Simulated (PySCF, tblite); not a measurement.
# C3H4N2: changes of charge, part 3 of 4

tblite 0.8.0 and PySCF 2.14.0. Atoms count from 0. The steps go on from the part before.

## (15) Single point (C₃H₄N₂+ (doublet), CC(=[NH+])C#N): B3LYP-D3(BJ)/ma-def2-TZVP in N,N-dimethylformamide

Geometry: PBE0-D3(BJ)/def2-SVP.

What the job is given:

```
{"job": {"kind": "sp", "xc": "B3LYP", "basis": "ma-def2-TZVP", "d3": "d3bj", "grid": 2, "solvent": "N,N-dimethylformamide"}, "charge": 1, "multiplicity": 2}
C     -1.174311    -0.054845     0.128823
C      0.305110    -0.115640    -0.033137
N      0.948930    -1.196478     0.011471
C      1.066356     1.086263    -0.253468
N      1.655906     2.069029    -0.425580
H     -1.390676     0.607985     0.984668
H     -1.591835     0.420830    -0.775549
H     -1.608449    -1.049460     0.284431
H      1.828935    -1.722964    -0.033232
```

The program printed:

```text
final grid: 77096 points
cycle   1  E = -226.0183254744  dE =  2.291e-03  |g| = 1.233e-01  |ddm| = 3.322e-01
cycle   2  E = -225.9824640526  dE =  3.586e-02  |g| = 3.095e-01  |ddm| = 2.698e-01
cycle   3  E = -226.0249956330  dE = -4.253e-02  |g| = 1.403e-02  |ddm| = 1.799e-01
cycle   4  E = -226.0250746710  dE = -7.904e-05  |g| = 5.015e-03  |ddm| = 9.993e-03
cycle   5  E = -226.0250859907  dE = -1.132e-05  |g| = 1.221e-03  |ddm| = 5.164e-03
cycle   6  E = -226.0250869734  dE = -9.826e-07  |g| = 4.794e-04  |ddm| = 1.595e-03
cycle   7  E = -226.0250873047  dE = -3.313e-07  |g| = 1.922e-04  |ddm| = 8.165e-04
cycle   8  E = -226.0250874289  dE = -1.243e-07  |g| = 8.672e-05  |ddm| = 5.644e-04
cycle   9  E = -226.0250874528  dE = -2.382e-08  |g| = 5.301e-05  |ddm| = 2.559e-04
cycle  10  E = -226.0250874584  dE = -5.594e-09  |g| = 2.192e-05  |ddm| = 1.184e-04
converged SCF energy = -226.0250874584
```

Wall time 21 s (1 thread of Intel Xeon Platinum 8375C at 2.90GHz, shared host).

## (16) Single point (C3H4N2): B3LYP-D3(BJ)/ma-def2-TZVP in dimethylsulfoxide

Geometry: PBE0-D3(BJ)/def2-SVP.

What the job is given:

```
{"job": {"kind": "sp", "xc": "B3LYP", "basis": "ma-def2-TZVP", "d3": "d3bj", "grid": 2, "solvent": "dimethylsulfoxide"}, "charge": 0, "multiplicity": 1}
C     -1.172980    -0.011096     0.130686
C      0.298608    -0.232630    -0.015581
N      0.812865    -1.394418     0.041067
C      1.108274     0.960895    -0.227766
N      1.771729     1.895378    -0.398298
H     -1.380691     0.652536     0.984482
H     -1.580668     0.476077    -0.768778
H     -1.664271    -0.979775     0.284023
H      1.829163    -1.356799    -0.079187
```

The program printed:

```text
final grid: 77096 points
cycle   1  E = -226.3051896639  dE =  1.735e-04  |g| = 9.067e-02  |ddm| = 5.593e-01
cycle   2  E = -226.2965338958  dE =  8.656e-03  |g| = 2.223e-01  |ddm| = 2.042e-01
cycle   3  E = -226.3069418748  dE = -1.041e-02  |g| = 5.595e-03  |ddm| = 1.209e-01
cycle   4  E = -226.3069462059  dE = -4.331e-06  |g| = 3.646e-03  |ddm| = 9.794e-03
cycle   5  E = -226.3069489400  dE = -2.734e-06  |g| = 9.793e-04  |ddm| = 5.254e-03
cycle   6  E = -226.3069491339  dE = -1.939e-07  |g| = 3.146e-04  |ddm| = 1.931e-03
cycle   7  E = -226.3069491574  dE = -2.353e-08  |g| = 3.688e-05  |ddm| = 5.268e-04
cycle   8  E = -226.3069491577  dE = -2.919e-10  |g| = 5.501e-06  |ddm| = 1.227e-04
converged SCF energy = -226.3069491577
```

Run time: 14 s. Hardware: 1 thread of Intel Xeon Platinum 8375C at 2.90GHz, shared host.

## (17) Single point (C₃H₄N₂+ (doublet), CC(=[NH+])C#N): B3LYP-D3(BJ)/ma-def2-TZVP in dimethylsulfoxide

Geometry: PBE0-D3(BJ)/def2-SVP.

What the job is given:

```
{"job": {"kind": "sp", "xc": "B3LYP", "basis": "ma-def2-TZVP", "d3": "d3bj", "grid": 2, "solvent": "dimethylsulfoxide"}, "charge": 1, "multiplicity": 2}
C     -1.174311    -0.054845     0.128823
C      0.305110    -0.115640    -0.033137
N      0.948930    -1.196478     0.011471
C      1.066356     1.086263    -0.253468
N      1.655906     2.069029    -0.425580
H     -1.390676     0.607985     0.984668
H     -1.591835     0.420830    -0.775549
H     -1.608449    -1.049460     0.284431
H      1.828935    -1.722964    -0.033232
```

The program printed:

```text
final grid: 77096 points
cycle   1  E = -226.0189318621  dE =  2.297e-03  |g| = 1.241e-01  |ddm| = 3.345e-01
cycle   2  E = -225.9827457792  dE =  3.619e-02  |g| = 3.110e-01  |ddm| = 2.717e-01
cycle   3  E = -226.0256796107  dE = -4.293e-02  |g| = 1.412e-02  |ddm| = 1.810e-01
cycle   4  E = -226.0257595440  dE = -7.993e-05  |g| = 5.075e-03  |ddm| = 1.007e-02
cycle   5  E = -226.0257711310  dE = -1.159e-05  |g| = 1.233e-03  |ddm| = 5.238e-03
cycle   6  E = -226.0257721320  dE = -1.001e-06  |g| = 4.833e-04  |ddm| = 1.613e-03
cycle   7  E = -226.0257724682  dE = -3.362e-07  |g| = 1.935e-04  |ddm| = 8.233e-04
cycle   8  E = -226.0257725944  dE = -1.262e-07  |g| = 8.747e-05  |ddm| = 5.684e-04
cycle   9  E = -226.0257726186  dE = -2.421e-08  |g| = 5.355e-05  |ddm| = 2.581e-04
cycle  10  E = -226.0257726243  dE = -5.688e-09  |g| = 2.202e-05  |ddm| = 1.193e-04
converged SCF energy = -226.0257726243
```

Run time: 21 s. Hardware: 1 thread of Intel Xeon Platinum 8375C at 2.90GHz, shared host.

## (18) Single point (C3H4N2− (doublet)): B3LYP-D3(BJ)/ma-def2-TZVP

Geometry: PBE0-D3(BJ)/def2-SVP, that of another charge or spin state.

What the job is given:

```
{"job": {"kind": "sp", "xc": "B3LYP", "basis": "ma-def2-TZVP", "d3": "d3bj", "grid": 2}, "charge": -1, "multiplicity": 2}
C     -1.172980    -0.011096     0.130686
C      0.298608    -0.232630    -0.015581
N      0.812865    -1.394418     0.041067
C      1.108274     0.960895    -0.227766
N      1.771729     1.895378    -0.398298
H     -1.380691     0.652536     0.984482
H     -1.580668     0.476077    -0.768778
H     -1.664271    -0.979775     0.284023
H      1.829163    -1.356799    -0.079187
```

The program printed:

```text
final grid: 77096 points
cycle   1  E = -226.0596056883  dE =  1.970e-01  |g| = 5.967e-01  |ddm| = 2.105e+03
cycle   2  E = -225.5520915280  dE =  5.075e-01  |g| = 1.235e+00  |ddm| = 2.105e+03
cycle   3  E = -226.2422536361  dE = -6.902e-01  |g| = 3.113e-01  |ddm| = 1.079e+00
cycle   4  E = -226.2790319982  dE = -3.678e-02  |g| = 1.859e-01  |ddm| = 5.699e-01
cycle   5  E = -226.2959143058  dE = -1.688e-02  |g| = 6.199e-02  |ddm| = 4.174e-01
cycle   6  E = -226.2976249300  dE = -1.711e-03  |g| = 2.248e-02  |ddm| = 1.656e-01
cycle   7  E = -226.2979315406  dE = -3.066e-04  |g| = 7.415e-03  |ddm| = 1.347e-01
cycle   8  E = -226.2979595755  dE = -2.803e-05  |g| = 2.423e-03  |ddm| = 2.662e-02
cycle   9  E = -226.2979635445  dE = -3.969e-06  |g| = 7.873e-04  |ddm| = 1.909e-02
cycle  10  E = -226.2979641242  dE = -5.797e-07  |g| = 4.307e-04  |ddm| = 1.075e-02
cycle  11  E = -226.2979642634  dE = -1.392e-07  |g| = 1.450e-04  |ddm| = 8.317e-03
cycle  12  E = -226.2979642842  dE = -2.086e-08  |g| = 3.926e-05  |ddm| = 6.993e-03
cycle  13  E = -226.2979642865  dE = -2.280e-09  |g| = 2.083e-05  |ddm| = 5.703e-03
converged SCF energy = -226.2979642865
```

It took 28 s on 1 thread of Intel Xeon Platinum 8375C at 2.90GHz, shared host.

## (19) Optimising the geometry with GFN2-xTB

This step treats C3H4N2− (doublet), labelled `C[C]([NH-])C#N` (the label fixes atoms and charge, not where charge and spin sit).

What the job is given:

```
{"job": {"kind": "relax", "xc": "GFN2-xTB", "basis": "xTB"}, "charge": -1, "multiplicity": 2}
C     -1.156700    -0.017200     0.125400
C      0.287900    -0.224000    -0.038600
N      0.830300    -1.402000     0.044300
C      1.105800     0.975500    -0.248400
N      1.768500     1.891500    -0.387000
H     -1.391700     0.650800     0.975700
H     -1.580200     0.481900    -0.779800
H     -1.652800    -0.970800     0.289000
H      1.838200    -1.363600    -0.080400
```

The program printed:

```text
step      E/eV     max force
  0    -391.56651    7.665
  1    -391.03608   12.733
  2    -391.90802    1.766
  3    -391.92705    1.273
  4    -391.93471    0.181
  5    -391.93679    0.145
  6    -391.93924    0.247
  7    -391.94038    0.169
  8    -391.94138    0.091
  9    -391.94198    0.084
 10    -391.94262    0.082
 11    -391.94319    0.077
 12    -391.94370    0.055
 13    -391.94405    0.058
 14    -391.94426    0.048
 15    -391.94440    0.037
 16    -391.94451    0.030
 17    -391.94457    0.022
 18    -391.94461    0.017
 19    -391.94462    0.010
 20    -391.94463    0.009
```

Along the way: (the energy doesn't fall at every step)

```csv
step,energy from step 0 (eV),largest force (eV/Å)
0,0.0000,7.6653
1,0.5304,12.7334
2,-0.3415,1.7656
3,-0.3605,1.2731
4,-0.3682,0.1810
5,-0.3703,0.1447
6,-0.3727,0.2475
7,-0.3739,0.1690
8,-0.3749,0.0912
9,-0.3755,0.0836
10,-0.3761,0.0824
11,-0.3767,0.0772
12,-0.3772,0.0549
13,-0.3775,0.0575
14,-0.3777,0.0481
15,-0.3779,0.0367
16,-0.3780,0.0301
17,-0.3781,0.0221
18,-0.3781,0.0167
19,-0.3781,0.0103
20,-0.3781,0.0094
```

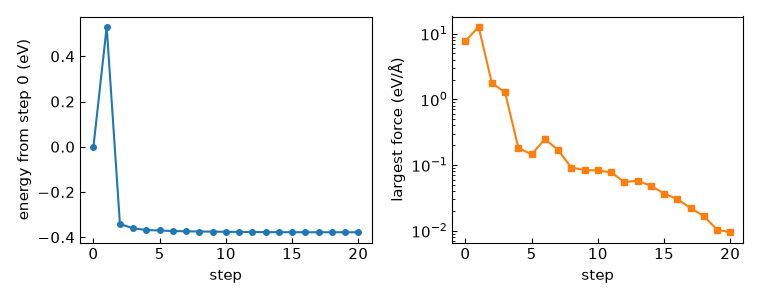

Energy and largest force along the relaxation.

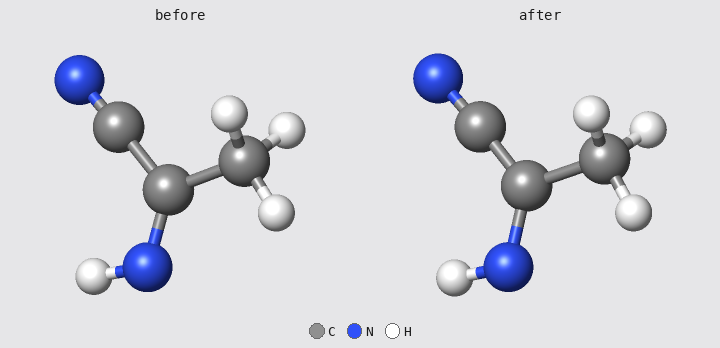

Before and after, at one scale.

Distances of close pairs at the start and the end, largest changes first:

| bond | before (Å) | after (Å) | change (Å) |
| --- | --- | --- | --- |
| C1–C3 | 1.467 | 1.368 | -0.099 |
| C1–N2 | 1.300 | 1.352 | +0.053 |
| C0–C1 | 1.469 | 1.512 | +0.043 |
| C3–N4 | 1.139 | 1.181 | +0.042 |
| C0–H6 | 1.117 | 1.097 | -0.020 |
| C0–H5 | 1.107 | 1.097 | -0.010 |
| N2–H8 | 1.016 | 1.026 | +0.010 |
| C0–H7 | 1.087 | 1.089 | +0.002 |

The next job starts from the end point, and lists it.

## (20) Harmonic vibrations with GFN2-xTB

What the job is given:

```
{"job": {"kind": "ir", "xc": "GFN2-xTB", "basis": "xTB"}, "charge": -1, "multiplicity": 2}
C     -1.163374     0.006371     0.120708
C      0.331521    -0.157302    -0.032065
N      0.811735    -1.419513     0.039463
C      1.087670     0.965923    -0.229421
N      1.784047     1.903765    -0.404054
H     -1.414410     0.642635     0.977793
H     -1.612630     0.462108    -0.769821
H     -1.606547    -0.977071     0.272961
H      1.831140    -1.404759    -0.075275
```

The program printed:

```text
mode    cm-1     km/mol
  1      64.0      0.02
  2     174.1     13.45
  3     288.2     22.46
  4     367.0     12.40
  5     403.6      8.92
  6     585.0      2.46
  7     601.9     53.27
  8     809.2      4.99
  9     991.9      2.99
 10    1017.5      1.71
 11    1141.5     36.57
 12    1342.3     15.37
 13    1375.5     13.93
 14    1440.6    181.77
 15    1498.4      0.02
 16    1511.2     14.07
 17    2208.1    374.04
 18    2878.4    130.22
 19    2910.4    112.07
 20    3007.1     62.60
 21    3228.4    181.19
ZPE 166.545  H(298)-E 184.397  G(298)-E 89.382 kJ/mol  S 318.68 J/(mol K)
```

The strongest bands and the atoms that carry them (share of the mass-weighted mode):

| cm⁻¹ | km/mol | atoms |
| --- | --- | --- |
| 602 | 53.3 | H8 86 %, N2 11 % |
| 1142 | 36.6 | H8 38 %, C1 30 %, N2 12 % |
| 1441 | 181.8 | C1 59 %, N2 24 % |
| 2208 | 374.0 | C3 63 %, N4 32 % |
| 2878 | 130.2 | H6 47 %, H5 44 % |
| 2910 | 112.1 | H5 49 %, H6 46 % |
| 3007 | 62.6 | H7 93 % |
| 3228 | 181.2 | H8 94 % |

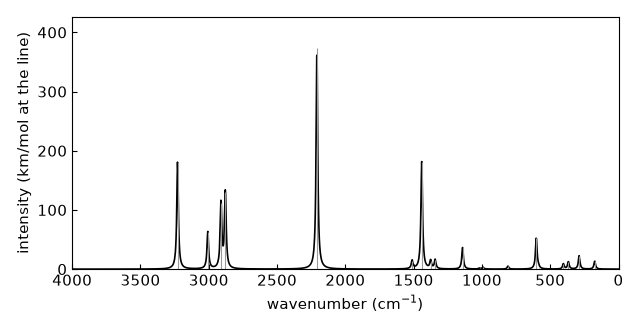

The infrared spectrum from these modes, unscaled. Lines are broadened to a width of 14 cm⁻¹ (Lorentzian).

## (21) Geometry optimisation at PBE0-D3(BJ)/def2-SVP

This step treats C₃H₄N₂− (doublet), labelled `C[C]([NH-])C#N` (the label fixes atoms and charge, not where charge and spin sit).

Settings changed since step 20:

```diff
@@ -1,2 +1,2 @@
-{"job": {"kind": "ir", "xc": "GFN2-xTB", "basis": "xTB"}, "charge": -1, "multiplicity": 2}
+{"job": {"xc": "PBE0", "basis": "def2-SVP", "d3": "d3bj", "grid": 1, "kind": "geom"}, "charge": -1, "multiplicity": 2}
 C     -1.163374     0.006371     0.120708
```

The program printed:

```text
step   0  E = -225.75369889  max force = 0.019359
step   1  E = -225.75546560  max force = 0.001644
step   2  E = -225.75547655  max force = 0.000149
optimisation converged
```

Run time: 22 s. Hardware: 1 thread of Intel Xeon Platinum 8375C at 2.90GHz, shared host.

Relaxation path:

```csv
step,energy from step 0 (eV),largest force component (eV/Å)
0,0.0000,0.9955
1,-0.0481,0.0845
2,-0.0484,0.0077
```

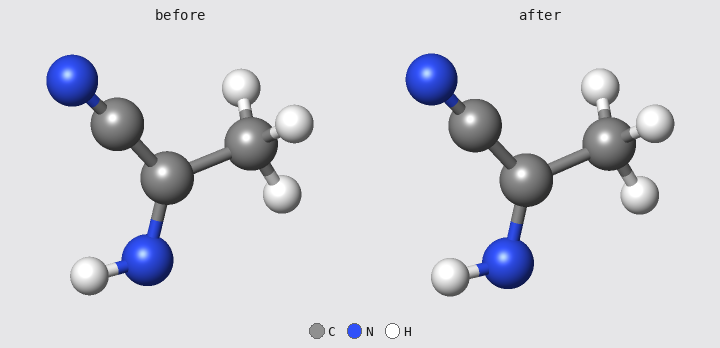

The geometry before (left) and after (right).

Close pairs (by a distance rule), those that changed most:

| bond | before (Å) | after (Å) | change (Å) |
| --- | --- | --- | --- |
| C1–C3 | 1.368 | 1.400 | +0.031 |
| C0–H6 | 1.097 | 1.109 | +0.012 |
| C0–H7 | 1.089 | 1.102 | +0.012 |
| C0–H5 | 1.097 | 1.108 | +0.012 |
| C1–N2 | 1.352 | 1.360 | +0.008 |
| C3–N4 | 1.181 | 1.187 | +0.006 |
| C0–C1 | 1.512 | 1.510 | -0.002 |
| N2–H8 | 1.026 | 1.026 | +0.000 |

The final coordinates are the input of the step that follows.

```
                         at the end point                value
  point group (found at 0.08 Å tolerance)                   Cs
rotational constants (GHz, main isotopes)  9.610, 4.095, 2.924
                                     ⟨S²⟩                0.759
```

## (22) Harmonic vibrations (C3H4N2− (doublet), C[C]([NH-])C#N): PBE0-D3(BJ)/def2-SVP

What the job is given:

```
{"job": {"xc": "PBE0", "basis": "def2-SVP", "d3": "d3bj", "grid": 2, "kind": "hessian"}, "charge": -1, "multiplicity": 2}
C     -1.151467     0.016842     0.134193
C      0.336376    -0.176951    -0.034534
N      0.802445    -1.453467     0.019288
C      1.116099     0.967738    -0.237317
N      1.779489     1.936778    -0.409541
H     -1.422024     0.654987     0.999166
H     -1.644715     0.465588    -0.751670
H     -1.588396    -0.981211     0.296656
H      1.818846    -1.403834    -0.115028
```

The program printed:

```text
coarse grid: 7864 points
cycle   1  E = -225.6398063959  dE =  4.437e-01  |g| = 4.111e-01  |ddm| = 2.423e+00
cycle   2  E = -225.5317204811  dE =  1.081e-01  |g| = 6.625e-01  |ddm| = 1.460e+00
cycle   3  E = -225.7210066647  dE = -1.893e-01  |g| = 1.241e-01  |ddm| = 8.381e-01
cycle   4  E = -225.7279769176  dE = -6.970e-03  |g| = 4.715e-02  |ddm| = 1.593e-01
cycle   5  E = -225.7288356489  dE = -8.587e-04  |g| = 2.637e-02  |ddm| = 6.912e-02
cycle   6  E = -225.7292163249  dE = -3.807e-04  |g| = 4.966e-03  |ddm| = 4.050e-02
cycle   7  E = -225.7292407038  dE = -2.438e-05  |g| = 3.558e-03  |ddm| = 1.021e-02
cycle   8  E = -225.7292511935  dE = -1.049e-05  |g| = 7.931e-04  |ddm| = 7.011e-03
cycle   9  E = -225.7292520373  dE = -8.438e-07  |g| = 3.840e-04  |ddm| = 2.469e-03
final grid: 77096 points
cycle  10  E = -225.7555085584  dE = -1.439e-05  |g| = 3.856e-03  |ddm| = 2.523e-02
cycle  11  E = -225.7555063241  dE =  2.234e-06  |g| = 4.529e-03  |ddm| = 9.965e-03
cycle  12  E = -225.7555160437  dE = -9.720e-06  |g| = 7.621e-04  |ddm| = 6.026e-03
cycle  13  E = -225.7555163602  dE = -3.165e-07  |g| = 1.887e-04  |ddm| = 1.155e-03
cycle  14  E = -225.7555163822  dE = -2.202e-08  |g| = 7.753e-05  |ddm| = 2.861e-04
cycle  15  E = -225.7555163937  dE = -1.151e-08  |g| = 4.400e-05  |ddm| = 1.937e-04
cycle  16  E = -225.7555163969  dE = -3.246e-09  |g| = 4.363e-05  |ddm| = 1.288e-04
cycle  17  E = -225.7555163987  dE = -1.715e-09  |g| = 1.487e-05  |ddm| = 7.468e-05
cycle  18  E = -225.7555163989  dE = -2.304e-10  |g| = 5.004e-06  |ddm| = 3.455e-05
cycle  19  E = -225.7555163989  dE = -1.910e-11  |g| = 2.189e-06  |ddm| = 8.835e-06
converged SCF energy = -225.7555163989

mode    cm-1
  1    -131.8
  2     198.4
  3     284.1
  4     412.4
  5     478.3
  6     601.9
  7     646.6
  8     786.8
  9     982.0
 10    1009.9
 11    1137.8
 12    1326.8
 13    1372.9
 14    1427.7
 15    1438.7
 16    1478.4
 17    2188.4
 18    2970.5
 19    3016.9
 20    3125.5
 21    3446.4
ZPE 170.242  H(298)-E 187.320  G(298)-E 93.859 kJ/mol  S 313.47 J/(mol K)
```

Run time: 3 min. Hardware: 1 thread of Intel Xeon Platinum 8375C at 2.90GHz, shared host; peak memory 1.6 GiB.

Zero-point energy 170.24 kJ/mol (xTB gave 166.54). The log holds an imaginary mode, so this geometry is no minimum and the value is not that of one.

(Part 3 of 4 ends here.)
